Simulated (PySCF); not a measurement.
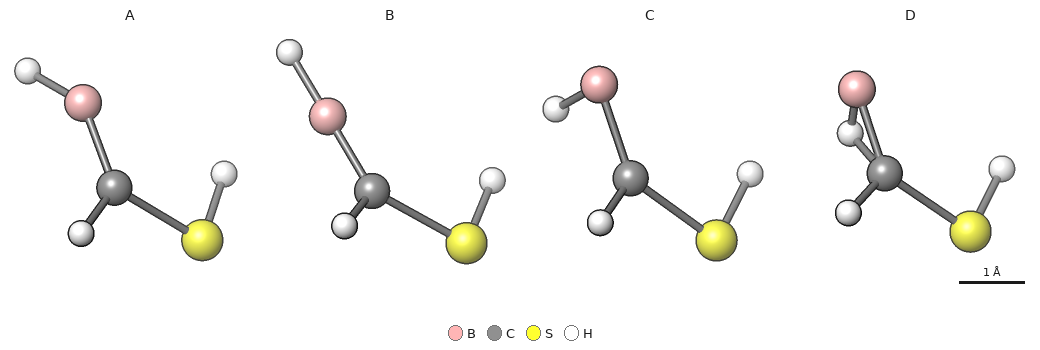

4 geometries from one relaxation of CH3BS, in shuffled order. The picture is a ball-and-stick view, seen at a tilt.

It is one of the separated reactants of a reaction.

Theory: RKS PBE-D4/def2-SVP, density fitting (PySCF 2.14.0). 

Question: Put them in the order of the run, from the start to the converged end.

Answer: D, C, A, B. They are steps 0, 5, 12, 26, at +161.4 kcal/mol, +36.6 kcal/mol, +11.6 kcal/mol relative to the last. Over 26 geometry steps the energy falls by 161.4 kcal/mol. The largest move after the best rigid fit is that of an H atom, 1.40 Å. By element the largest moves are H 1.40 Å, B 0.50 Å, S 0.32 Å, C 0.30 Å. Among the contacts that change: C–H 1.060 → 2.596 Å, B–H 0.852 → 1.195 Å, H–S 1.342 → 1.363 Å, B–C 1.381 → 1.402 Å. Bonds break, among them: C–H (1.06 → 2.60 Å). Among the angles between lasting bonds that change: C–B–H 50.1° → 178.3°.

The PySCF run behind this (6 atoms in its input) took 81 s on 2 threads of virtual AMD Turin. The host was shared, so the time is rough.
